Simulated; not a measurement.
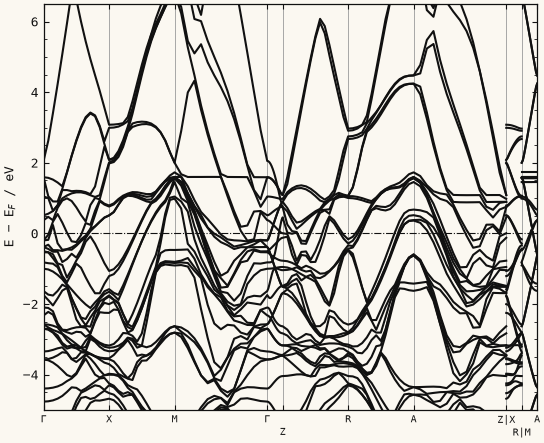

Band structure. Energies are counted from the Fermi level.

> What lattice type does the k path imply?

A primitive tetragonal lattice: the path Γ–X–M–Γ–Z–R–A–Z|X–R|M–A runs through the special points of its Brillouin zone.

System: Ir₅Ru, space group P4/mmm (No. 123), 6 atoms in the cell.

Method: DFT PBE, scalar-relativistic, plane waves, PAW, no spin polarisation, 14×14×4 k mesh, 420 eV cutoff, Gaussian smearing of 0.1 eV.

> Is there a gap at the Fermi level?

A metal: bands cross the Fermi level along this path.

The structure is an invented one, so it need not be a known or stable phase. Spin-orbit coupling is left out, which matters for Ir.

Cost: the PBE single point behind this (6 atoms in its input) took 3.3 min on one thread of Arm Neoverse N1, with a peak memory of 0.75 GiB. The host was shared, so the time is rough. The program was a development build.
